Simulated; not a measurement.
# C2H2BF (SMILES C#CBF) at 6 levels

Aim: a comparison of 6 runs (HF/6-311+G**, B3LYP/6-31G*, CAM-B3LYP/6-311+G**, wB97X/6-311+G**, RPA@PBE0/6-311+G**, CCSD(T)/6-311+G**) of C2H2BF. 

The calculation is run with an electronic-structure code.

68 further runs of the same task are left out: 68 set aside as unsound or not needed. Runs told in other sessions of the task aren't counted.

## (1) Starting point

C2H2BF has 6 atoms, charge 0, and is taken as a singlet. As SMILES, `C#CBF`. One bond was lengthened or shortened from a relaxed shape.

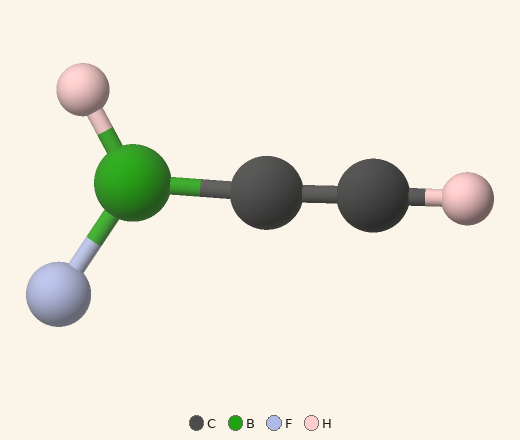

Viewed from a chosen angle; carbon dark grey, boron green, fluorine light blue, hydrogen pink.

## (2) A single-point energy at HF/6-311+G(d,p) (run 1)

run.yaml

```yaml
crystal:
  periodic: [false, false, false]
  atoms:
    - {symbol: C, position_ang: [-0.026934, 1.184851, -1.234082]}
    - {symbol: C, position_ang: [-0.004934, 0.418851, -0.302782]}
    - {symbol: B, position_ang: [0.020166, -0.488149, 0.916218]}
    - {symbol: F, position_ang: [0.064900, -1.994400, 0.729000]}
    - {symbol: H, position_ang: [-0.046234, 1.854951, -2.063182]}
    - {symbol: H, position_ang: [0.005866, -0.057849, 2.030818]}
basis:
  gaussian: {orbitals: 6-311+G_st__st_.json}
hamiltonian: {xc: hf}
accuracy: high
output: {orbitals: {seedname: orbitals}}
```

The basis set 6-311+G** is read from a file made from the Basis Set Exchange's data (not shown).

Launch:

```bash
$ dft run run.yaml --threads 1 --pin off --max-ram 2610MiB --events-out events.jsonl --progress --plain --runs-dir runs
```

Log:

```text
Warning: RAYON_NUM_THREADS=1 ignored (pool sized by the plan → 1); use --threads N
Functional definition: HF
  name "HF"
  exchange = exact_x
  correlation = 0
1769 factors; integrals over basis functions are off by at most 3.5e-9 eV
mean field evaluation 1: about -5467.8241 eV, gradient 3.5e1 eV
mean field evaluation 2: about -5467.8321 eV, gradient 3.5e1 eV
mean field evaluation 4: about -5470.7867 eV, gradient 3.8e0 eV
mean field evaluation 8: about -5470.8333 eV, gradient 8.5e-4 eV
mean field -5470.83331391 eV, -201.0494160222 hartree, gradient 1.9e-8 eV, S^2 0.000000; 0 other end points of the search recorded, 0 dependent functions left out
reference -5470.83331391 eV, -201.0494160222 hartree; 14, 14 occupied and 86, 86 virtual orbitals, 1769 factors
Total energy: -5470.83331391 eV, -201.0494160222 hartree
```

Wall time 3.3 s (1 thread of Arm Neoverse V1, shared host); peak memory 0.21 GiB.

## (3) A single-point energy at B3LYP/6-31G(d) (Cartesian functions) (run 2)

in.yaml

```yaml
crystal:
  periodic: [false, false, false]
  atoms:
    - {symbol: C, position_ang: [-0.026934, 1.184851, -1.234082]}
    - {symbol: C, position_ang: [-0.004934, 0.418851, -0.302782]}
    - {symbol: B, position_ang: [0.020166, -0.488149, 0.916218]}
    - {symbol: F, position_ang: [0.064900, -1.994400, 0.729000]}
    - {symbol: H, position_ang: [-0.046234, 1.854951, -2.063182]}
    - {symbol: H, position_ang: [0.005866, -0.057849, 2.030818]}
basis:
  gaussian:
    orbitals: "6-31G*"
hamiltonian:
  xc: {name: B3LYP}
accuracy: high
output: {orbitals: {seedname: orbitals}}
```

Launch:

```bash
$ dft run in.yaml --threads 1 --pin off --max-ram 2610MiB --events-out events.jsonl --progress --plain --runs-dir runs
```

Log:

```text
Warning: RAYON_NUM_THREADS=1 ignored (pool sized by the plan → 1); use --threads N
Functional definition: B3LYP
  name "B3LYP"
  parameter a0 = 0.2
  parameter ax = 0.72
  parameter ac = 0.81
  exchange = (1 - a0 - ax)*slater_x + ax*b88_x + a0*exact_x
  correlation = (1 - ac)*vwn_rpa_c + ac*lyp_c
1309 factors; integrals over basis functions are off by at most 3.0e-9 eV
mean field evaluation 1: about -5495.0197 eV, gradient 4.1e1 eV
mean field evaluation 2: about -5492.8096 eV, gradient 5.5e1 eV
mean field evaluation 4: about -5498.6424 eV, gradient 3.7e0 eV
mean field evaluation 8: about -5498.6731 eV, gradient 5.6e-2 eV
mean field evaluation 16: about -5498.6731 eV, gradient 1.3e-6 eV
mean field -5498.67310170 eV, -202.0725093529 hartree, gradient 9.3e-9 eV, S^2 0.000000; 0 other end points of the search recorded, 0 dependent functions left out
reference -5498.67313211 eV, -202.0725104703 hartree; 14, 14 occupied and 50, 50 virtual orbitals, 1309 factors
Total energy: -5498.67313211 eV, -202.0725104703 hartree
```

Run time: 3 s. Hardware: 1 thread of Arm Neoverse V1, shared host; peak memory 0.15 GiB.

Runs 3 to 5 aren't shown in full; the table further down has their settings and results.

## (4) The energy at CCSD(T)/6-311+G(d,p) (run 6)

Changes to run.yaml since step 2:

```diff
@@ -10,5 +10,9 @@
 basis:
-  gaussian: {orbitals: 6-311+G_st__st_.json}
-hamiltonian: {xc: hf}
+  gaussian:
+    orbitals: 6-311+G_st__st_.json
+correlation:
+  method: ccsd_t
+  frozen_orbitals: {B: 1, C: 1, F: 1, H: 0}
 accuracy: high
-output: {orbitals: {seedname: orbitals}}
+scf:
+  omitted_lower_state_checks: [cluster_reference, increment]
```

The basis set 6-311+G** is read from a file made from the Basis Set Exchange's data (not shown).

Launch:

```bash
$ dft run run.yaml --threads 1 --pin off --max-ram 2610MiB --events-out events.jsonl --progress --plain --runs-dir runs
```

Log, shortened:

```text
Warning: RAYON_NUM_THREADS=1 ignored (pool sized by the plan → 1); use --threads N
[... 2 set-up lines as earlier in the session ...]
[...]
1769 factors; integrals over basis functions are off by at most 3.5e-9 eV
[...]
mean field -5470.83331391 eV, -201.0494160222 hartree, gradient 1.9e-8 eV, S^2 0.000000; 0 other end points of the search recorded, 0 dependent functions left out
4 core orbitals not correlated: weight in the atoms' cores, before any rotation towards them, 1.000 or more for the frozen orbitals, at most 0.000 for the correlated occupied ones
reference -5470.83331391 eV, -201.0494160222 hartree; 10, 10 occupied and 86, 86 virtual orbitals, 1769 factors
second order -15.12520209 eV of doubles, -0.00000000 eV of singles
cycle   1  -14.98443715 eV  change    1.4e-1 eV  update   1.1e-1
[...]
cycle  23  -15.59546217 eV  change    1.3e-9 eV  update   1.3e-9
perturbative correction -0.63322485 eV, -0.0232705840 hartree
Total energy: -5487.06200093 eV, -201.6458092700 hartree
Checks for a lower state left out: cluster_reference, increment
```

Run time: 26 s. Hardware: 1 thread of Arm Neoverse V1, shared host; peak memory 0.69 GiB.

## (5) Overview of the runs

```
run                               level  Cartesian functions  frozen core orbitals  energy (Eh)  HOMO energy (eV)  LUMO energy (eV)  HOMO–LUMO gap (eV)  wall time
  1                        HF/6-311+G**                   no                     –  -201.049416            -11.71              0.99               12.70      3.3 s
  2  B3LYP/6-31G* (Cartesian functions)                  yes                     –  -202.072510             -8.24             -2.19                6.06        3 s
  3                 CAM-B3LYP/6-311+G**                   no                     –  -202.046695            -10.33             -1.41                8.92      6.3 s
  4                     wB97X/6-311+G**                   no                     –  -202.075998            -11.37             -0.27               11.11       18 s
  5                  RPA@PBE0/6-311+G**                   no                     4  -201.812550                 –                 –                   –      9.6 s
  6                   CCSD(T)/6-311+G**                   no                     4  -201.645809                 –                 –                   –       26 s
```

## (6) Outcome

```
                                          quantity          value
                               run 6: total energy  -201.64581 Eh
run 6: correlation energy (4 core orbitals frozen)     -596.4 mEh
                             run 6: (T) correction     -23.27 mEh
                              run 6: T1 diagnostic          0.017
```

Over runs 1, 2, 3, 4 the HOMO–LUMO gap runs from 6.06 eV (B3LYP/6-31G*) to 12.70 eV (HF/6-311+G**). The two ends differ in method and basis. Totals of different functionals can't be ranked against each other. All runs together took 67 s, the longest 26 s.
